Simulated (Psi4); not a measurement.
## Geometry relaxation of GeF4 (part 1 of 4)

GeF4, SMILES [F][Ge]([F])([F])[F], computed with PBE0/def2-SVPD, RKS (Psi4 1.11).

The geometry comes from this level: PBE0-D4/def2-TZVP.

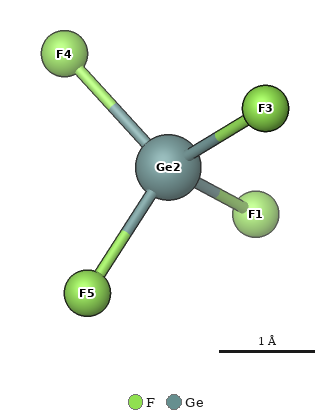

*The input geometry (ball-and-stick view, seen at a tilt; atoms are numbered from 1 in the order of the input). Sticks mark near contacts.*

The input (run.py)
```python
import psi4

psi4.set_memory('1600 MB')
psi4.set_num_threads(1)
psi4.set_output_file('run.log', False)

geom = psi4.geometry("""
0 1
F
Ge 1 1.691498
F 2 1.691499 1 109.4687
F 2 1.691504 1 109.47443 3 120.00005
F 2 1.691499 1 109.47042 3 -120.00164
symmetry c1
""")

psi4.set_options({
    'basis': 'def2-SVPD',
})

e_tot = psi4.optimize('pbe0', molecule=geom)
print(f'total energy {e_tot:.8f} hartree = {e_tot * 27.211386:.5f} eV')
geom.save_xyz_file('final.xyz', False)
```

Run on 1 thread of AMD EPYC (Zen 3), 176 GiB of memory available, shared host.

Launch command:
```bash
python run.py
```

Output
```
:01:11:35,66 INFO     [psi4.optking.optwrapper:318] Creating a UserComputer
:01:11:35,66 INFO     [psi4.optking.optwrapper:326]
    			-----------------------------------------

    			 OPTKING 3.0: for geometry optimizations

    			        with contributions from

    			-----------------------------------------

:01:11:35,67 INFO     [psi4.optking.optwrapper:356]
		 -- Optimization Parameters --
	GEOM_MAXITER                   =              50
	ALG_GEOM_MAXITER               =              50
	PRINT                          =               1
	OPT_TYPE                       =             MIN
	STEP_TYPE                      =             RFO
	PROGRAM                        =            PSI4
	STEEPEST_DESCENT_TYPE          =         OVERLAP
	CONJUGATE_GRADIENT_TYPE        =        FLETCHER
	OPT_COORDINATES                =        INTERNAL
	RFO_FOLLOW_ROOT                =           False
	RFO_ROOT                       =               0
	ACCEPT_SYMMETRY_BREAKING       =           False
	DYNAMIC_LVL                    =               0
	DYNAMIC_LVL_MAX                =               0
	IRC_STEP_SIZE                  =             0.2
	IRC_DIRECTION                  =         FORWARD
	IRC_POINTS                     =              20
	IRC_MODE                       =          NORMAL
	IRC_CONVERGENCE                =            -0.7
	INTRAFRAG_STEP_LIMIT           =             0.5
	INTRAFRAG_STEP_LIMIT_MIN       =           0.001
	INTRAFRAG_STEP_LIMIT_MAX       =             1.0
	INTERFRAG_STEP_LIMIT           =             0.5
	INTERFRAG_STEP_LIMIT_MIN       =           0.001
	INTERFRAG_STEP_LIMIT_MAX       =             1.0
	ENSURE_BT_CONVERGENCE          =           False
	SIMPLE_STEP_SCALING            =           False
	CONSECUTIVE_BACKSTEPS          =               0
	RFO_NORMALIZATION_MAX          =             100
	RSRFO_ALPHA_MAX                =     100000000.0
	PRINT_TRAJECTORY_XYZ_FILE      =           False
	WRITE_TRAJECTORY               =           False
	FROZEN_DISTANCE                =
	FROZEN_BEND                    =
gradient() will perform analytic gradient computation.

   => Loading Basis Set <=

    Name: DEF2-SVPD
    Role: ORBITAL
    Keyword: BASIS

         ---------------------------------------------------------
                                   SCF
                              RKS Reference
                        1 Threads,   1525 MiB Core
         ---------------------------------------------------------

  ==> Geometry <==

    Molecular point group: c1
    Full point group: C1

    Geometry (in Angstrom), charge = 0, multiplicity = 1:

       Center              X                  Y                   Z               Mass
    ------------   -----------------  -----------------  -----------------  -----------------
         F            0.000001009465    -0.000000815796    -1.691497943067    18.998403162730
         GE           0.000001009465    -0.000000815796     0.000000056933    73.921177761000
         F            0.000001009465    -1.594786170195     0.563762897495    18.998403162730
         F            1.381080192728     0.797367229392     0.563924051889    18.998403162730
         F           -1.381086139403     0.797422930794     0.563810772160    18.998403162730

  Running in c1 symmetry.

  Rotational constants: A =      0.11630  B =      0.11630  C =      0.11629 [cm^-1]
  Rotational constants: A =   3486.59183  B =   3486.50505  C =   3486.34759 [MHz]
  Nuclear repulsion =  453.504088634689083

  Charge       = 0
  Multiplicity = 1
  Electrons    = 68
  Nalpha       = 34
  Nbeta        = 34

  ==> Algorithm <==

  SCF Algorithm Type is DF.
  DIIS enabled.
  MOM disabled.
  Fractional occupation disabled.
  Guess Type is SAD.
  Energy threshold   = 1.00e-08
  Density threshold  = 1.00e-08
  Integral threshold = 1.00e-12

  ==> Primary Basis <==

  Basis Set: DEF2-SVPD
    Blend: DEF2-SVPD
    Number of shells: 50
    Number of basis functions: 130
    Number of Cartesian functions: 142
    Spherical Harmonics?: true
    Max angular momentum: 2

  ==> DFT Potential <==

   => LibXC <=

    Version 7.1.2

   => Composite Functional: PBE0 <=

    PBE0 Hyb-GGA Exchange-Correlation Functional

    Deriv               =              1
    GGA                 =           TRUE
    Meta                =          FALSE

    Exchange Hybrid     =           TRUE
    MP2 Hybrid          =          FALSE

   => Exchange Functionals <=

    0.7500   Perdew, Burke & Ernzerhof

   => Exact (HF) Exchange <=

    0.2500               HF

   => Correlation Functionals <=

    1.0000   Perdew, Burke & Ernzerhof

   => LibXC Density Thresholds  <==

    XC_HYB_GGA_XC_PBEH:  1.00E-15

   => Molecular Quadrature <=

    Radial Scheme          =       TREUTLER
    Pruning Scheme         =           NONE
    Nuclear Scheme         =       TREUTLER

    Blocking Scheme        =         OCTREE
    BS radius alpha        =              1
    Pruning alpha          =              1
    Radial Points          =             75
    Spherical Points       =            302
    Total Points           =         109784
    Total Blocks           =            897
    Max Points             =            253
    Max Functions          =            127
    Weights Tolerance      =       1.00E-15

   => Loading Basis Set <=

    Name: (DEF2-SVPD AUX)
    Role: JKFIT
    Keyword: DF_BASIS_SCF

  ==> Integral Setup <==

  DFHelper Memory: AOs need 0.078 GiB; user supplied 0.792 GiB.
  SCF_SUBTYPE=INCORE selected. In-core MEM_DF algorithm will be used.
  Using in-core AOs.

  ==> MemDFJK: Density-Fitted J/K Matrices <==

    J tasked:                   Yes
    K tasked:                   Yes
    wK tasked:                   No
    Memory [MiB]:               811
    Algorithm:                 Core
    Schwarz Cutoff:           1E-12
    Mask sparsity (%):       1.4438
    Fitting Condition:        1E-10

   => Auxiliary Basis Set <=

  Basis Set: (DEF2-SVPD AUX)
    Blend: DEF2-UNIVERSAL-JKFIT
    Number of shells: 160
    Number of basis functions: 574
    Number of Cartesian functions: 743
 [ 0.00000049 -0.00000394 -0.00000128]
 [ 0.00012686  0.00791296 -0.00273882]
 [-0.00721874 -0.00396954 -0.00279499]
 [ 0.00704680 -0.00414482 -0.00302497]]
	   0.369333   0.000000   0.000000   0.000000   0.000000   0.000000   0.000000
	   0.000000   0.000000   0.000000   0.000000   0.000000   0.000000   0.000000
	   0.000000   0.000000   0.000000   0.000000   0.000000   0.000000   0.000000
	   0.000000
	   0.000000   0.369332   0.000000   0.000000   0.000000   0.000000   0.000000
	   0.000000   0.000000   0.000000   0.000000   0.000000   0.000000   0.000000
	   0.000000   0.000000   0.000000   0.000000   0.000000   0.000000   0.000000
	   0.000000
	   0.000000   0.000000   0.369326   0.000000   0.000000   0.000000   0.000000
	   0.000000   0.000000   0.000000   0.000000   0.000000   0.000000   0.000000
	   0.000000   0.000000   0.000000   0.000000   0.000000   0.000000   0.000000
	   0.000000
	   0.000000   0.000000   0.000000   0.369332   0.000000   0.000000   0.000000
	   0.000000   0.000000   0.000000   0.000000   0.000000   0.000000   0.000000
	   0.000000   0.000000   0.000000   0.000000   0.000000   0.000000   0.000000
	   0.000000
	   0.000000   0.000000   0.000000   0.000000   0.250000   0.000000   0.000000
	   0.000000   0.000000   0.000000   0.000000   0.000000   0.000000   0.000000
	   0.000000   0.000000   0.000000   0.000000   0.000000   0.000000   0.000000
	   0.000000
	   0.000000   0.000000   0.000000   0.000000   0.000000   0.250000   0.000000
	   0.000000   0.000000   0.000000   0.000000   0.000000   0.000000   0.000000
	   0.000000   0.000000   0.000000   0.000000   0.000000   0.000000   0.000000
	   0.000000
	   0.000000   0.000000   0.000000   0.000000   0.000000   0.000000   0.250000
	   0.000000   0.000000   0.000000   0.000000   0.000000   0.000000   0.000000
	   0.000000   0.000000   0.000000   0.000000   0.000000   0.000000   0.000000
	   0.000000
	   0.000000   0.000000   0.000000   0.000000   0.000000   0.000000   0.000000
	   0.250000   0.000000   0.000000   0.000000   0.000000   0.000000   0.000000
	   0.000000   0.000000   0.000000   0.000000   0.000000   0.000000   0.000000
	   0.000000
	   0.000000   0.000000   0.000000   0.000000   0.000000   0.000000   0.000000
	   0.000000   0.250000   0.000000   0.000000   0.000000   0.000000   0.000000
	   0.000000   0.000000   0.000000   0.000000   0.000000   0.000000   0.000000
	   0.000000
	   0.000000   0.000000   0.000000   0.000000   0.000000   0.000000   0.000000
	   0.000000   0.000000   0.250000   0.000000   0.000000   0.000000   0.000000
	   0.000000   0.000000   0.000000   0.000000   0.000000   0.000000   0.000000
	   0.000000
	   0.000000   0.000000   0.000000   0.000000   0.000000   0.000000   0.000000
	   0.000000   0.000000   0.000000   0.037479   0.000000   0.000000   0.000000
	   0.000000   0.000000   0.000000   0.000000   0.000000   0.000000   0.000000
	   0.000000
	   0.000000   0.000000   0.000000   0.000000   0.000000   0.000000   0.000000
	   0.000000   0.000000   0.000000   0.000000   0.037485   0.000000   0.000000
	   0.000000   0.000000   0.000000   0.000000   0.000000   0.000000   0.000000
	   0.000000
	   0.000000   0.000000   0.000000   0.000000   0.000000   0.000000   0.000000
	   0.000000   0.000000   0.000000   0.000000   0.000000   0.037477   0.000000
	   0.000000   0.000000   0.000000   0.000000   0.000000   0.000000   0.000000
	   0.000000
	   0.000000   0.000000   0.000000   0.000000   0.000000   0.000000   0.000000
	   0.000000   0.000000   0.000000   0.000000   0.000000   0.000000   0.037484
	   0.000000   0.000000   0.000000   0.000000   0.000000   0.000000   0.000000
	   0.000000
	   0.000000   0.000000   0.000000   0.000000   0.000000   0.000000   0.000000
	   0.000000   0.000000   0.000000   0.000000   0.000000   0.000000   0.000000
	   0.037480   0.000000   0.000000   0.000000   0.000000   0.000000   0.000000
	   0.000000
	   0.000000   0.000000   0.000000   0.000000   0.000000   0.000000   0.000000
	   0.000000   0.000000   0.000000   0.000000   0.000000   0.000000   0.000000
	   0.000000   0.037476   0.000000   0.000000   0.000000   0.000000   0.000000
	   0.000000
	   0.000000   0.000000   0.000000   0.000000   0.000000   0.000000   0.000000
	   0.000000   0.000000   0.000000   0.000000   0.000000   0.000000   0.000000
	   0.000000   0.000000   0.037476   0.000000   0.000000   0.000000   0.000000
	   0.000000
	   0.000000   0.000000   0.000000   0.000000   0.000000   0.000000   0.000000
	   0.000000   0.000000   0.000000   0.000000   0.000000   0.000000   0.000000
	   0.000000   0.000000   0.000000   0.037480   0.000000   0.000000   0.000000
	   0.000000
	   0.000000   0.000000   0.000000   0.000000   0.000000   0.000000   0.000000
	   0.000000   0.000000   0.000000   0.000000   0.000000   0.000000   0.000000
	   0.000000   0.000000   0.000000   0.000000   0.037484   0.000000   0.000000
	   0.000000
	   0.000000   0.000000   0.000000   0.000000   0.000000   0.000000   0.000000
	   0.000000   0.000000   0.000000   0.000000   0.000000   0.000000   0.000000
	   0.000000   0.000000   0.000000   0.000000   0.000000   0.037478   0.000000
	   0.000000
	   0.000000   0.000000   0.000000   0.000000   0.000000   0.000000   0.000000
	   0.000000   0.000000   0.000000   0.000000   0.000000   0.000000   0.000000
	   0.000000   0.000000   0.000000   0.000000   0.000000   0.000000   0.037485
	   0.000000
	   0.000000   0.000000   0.000000   0.000000   0.000000   0.000000   0.000000
	   0.000000   0.000000   0.000000   0.000000   0.000000   0.000000   0.000000
	   0.000000   0.000000   0.000000   0.000000   0.000000   0.000000   0.000000
	   0.037479

	         Geometry (au)                                       Gradient (au)
   0.0000019076  -0.0000015416  -3.1964678542		   0.0001515505  -0.0000180375   0.0085621588
   0.0000019076  -0.0000015416   0.0000001076		   0.0000004898  -0.0000039433  -0.0000012834
   0.0000019076  -3.0137090903   1.0653574760		   0.0001268598   0.0079129600  -0.0027388171
   2.6098633216   1.5068056850   1.0656620136		  -0.0072187433  -0.0039695447  -0.0027949905
  -2.6098745591   1.5069109454   1.0654479460		   0.0070467987  -0.0041448181  -0.0030249724

	        --- Internal Coordinate Step in ANG or DEG, aJ/ANG or AJ/DEG ---
	-------------------------------------------------------------------------------
	           Coordinate      Previous         Force          Change          New
	           ----------      --------        ------          ------        ------
	               R(1,2)       1.69150        0.07054        0.01224       1.70374
	               R(2,3)       1.69150        0.06933        0.01203       1.70353
	               R(2,4)       1.69150        0.07162        0.01243       1.70393
	               R(2,5)       1.69150        0.07149        0.01241       1.70391
	             B(1,2,3)     109.46870       -0.00000       -0.02061     109.44809
	             B(1,2,4)     109.47443       -0.00000        0.00328     109.47771
	             B(1,2,5)     109.47042        0.00000        0.00916     109.47958
	             B(3,2,4)     109.47092        0.00000       -0.00217     109.46875
	             B(3,2,5)     109.47422       -0.00000       -0.02078     109.45344
	             B(4,2,5)     109.46864        0.00000        0.03110     109.49973
	           O(1,2,3,4)     -54.73507       -0.00000       -0.01841     -54.75348
	           O(1,2,3,5)      54.73743        0.00000        0.02182      54.75925
	           O(1,2,4,5)     -54.73449        0.00000        0.02801     -54.70649
	           O(3,2,1,4)      54.73683        0.00000        0.02113      54.75796
	           O(3,2,1,5)     -54.73553       -0.00000       -0.03680     -54.77233
	           O(3,2,4,5)      54.73421        0.00000        0.00740      54.74161
	           O(4,2,1,3)     -54.73396       -0.00000       -0.00919     -54.74315
	           O(4,2,1,5)      54.73539       -0.00000       -0.03897      54.69641
	           O(4,2,3,5)     -54.73700        0.00000        0.01854     -54.71846
	           O(5,2,1,3)      54.73467        0.00000        0.02191      54.75658
	           O(5,2,1,4)     -54.73739        0.00000        0.04191     -54.69548
	           O(5,2,3,4)      54.73535       -0.00000       -0.00924      54.72610
	-------------------------------------------------------------------------------

	                            ===> Fragment 1 <==

	 Z (Atomic Numbers)          Masses                          Geom
	       9.000000            18.998403          0.00012125 -0.00044668 -3.21953133
	      32.000000            73.921178          0.00007734  0.00038095  0.00006819
	       9.000000            18.998403         -0.00027612 -3.03487358  1.07269218
	       9.000000            18.998403          2.62956928  1.51760344  1.07338035
	       9.000000            18.998403         -2.62949726  1.51734031  1.07339030

	 - Coordinate -           - BOHR/RAD -       - ANG/DEG -
	 R(1,2)           =         3.219600           1.703739
	 R(2,3)           =         3.219207           1.703531
	 R(2,4)           =         3.219968           1.703933
	 R(2,5)           =         3.219914           1.703905
	 B(1,2,3)         =         1.910230         109.448093
	 B(1,2,4)         =         1.910746         109.477709
	 B(1,2,5)         =         1.910779         109.479584
	 B(3,2,4)         =         1.910590         109.468749
	 B(3,2,5)         =         1.910323         109.453441
	 B(4,2,5)         =         1.911131         109.499734
	 O(1,2,3,4)       =        -0.955629         -54.753480
	 O(1,2,3,5)       =         0.955729          54.759251
	 O(1,2,4,5)       =        -0.954808         -54.706486
	 O(3,2,1,4)       =         0.955707          54.757964
	 O(3,2,1,5)       =        -0.955958         -54.772334
	 O(3,2,4,5)       =         0.955421          54.741606
	 O(4,2,1,3)       =        -0.955448         -54.743155
	 O(4,2,1,5)       =         0.954633          54.696414
	 O(4,2,3,5)       =        -0.955017         -54.718457
	 O(5,2,1,3)       =         0.955683          54.756578
	 O(5,2,1,4)       =        -0.954616         -54.695477
	 O(5,2,3,4)       =         0.955151          54.726103

	                                 ==> Convergence Check <==

	Measures of convergence in internal coordinates in au.

	Criteria marked as inactive (o), active & met (*), and active & unmet ( ).

	----------------------------------------------------------------------------------------------~
	   Step    Total Energy     Delta E     Max Force     RMS Force      Max Disp      RMS Disp   ~
	----------------------------------------------------------------------------------------------~
	  Convergence Criteria     1.00e-06 *    3.00e-04 *             o    1.20e-03 *             o~
	----------------------------------------------------------------------------------------------~
	     1   -2475.33182798   -2.48e+03      8.69e-03      3.66e-03 o    2.35e-02      9.90e-03 o  ~
	----------------------------------------------------------------------------------------------

 [ 0.00000117 -0.00015371 -0.00002060]
 [-0.00005749  0.00031828 -0.00034847]
 [-0.00021855 -0.00007336 -0.00013763]
 [ 0.00028822 -0.00008334  0.00001329]]
```

The Psi4 run behind this (5 atoms in its input) needed 34 s on one thread of AMD EPYC 7R43 (Zen 3). The machine was shared with other jobs, which can slow a run.
